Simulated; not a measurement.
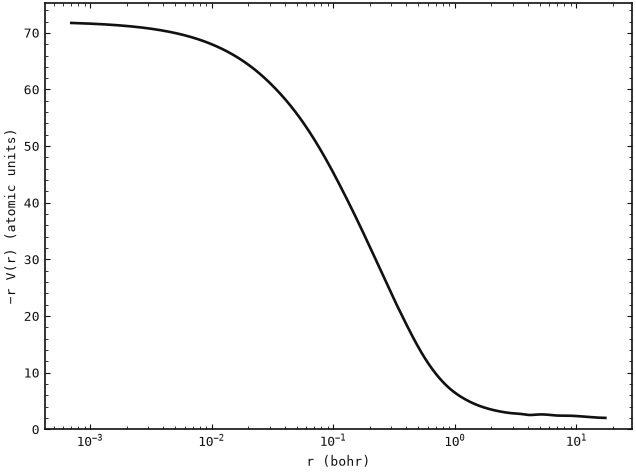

The hafnium ion Hf²⁺; electrons: [Kr] 4d10 4f14 5s2 5p5.5 5d2 6d0.5 (5p: 3 up, 2.5 down, 5d: 2 up, 0 down, 6d: 0.5 up, 0 down). Theory: non-relativistic Kohn-Sham, PBE, spin-polarised, spherical densities, point nucleus (computed with the in-house radial solver).

The plot shows the screened charge −r V(r) of the Kohn-Sham potential of spin up.

Q: Read the plot.

Answer: Close to the nucleus it reaches 71.7, near the nuclear charge 72. It falls through 37, midway between the nuclear and the ionic charge, at r = 0.16 bohr, and stands at 2.03 at the end of the plot (r = 17 bohr); the net charge is +2. The exact potential would level off one unit above the net charge.

Time and hardware: the run behind this took 0.37 s (wall time) on one thread (processor not recorded).
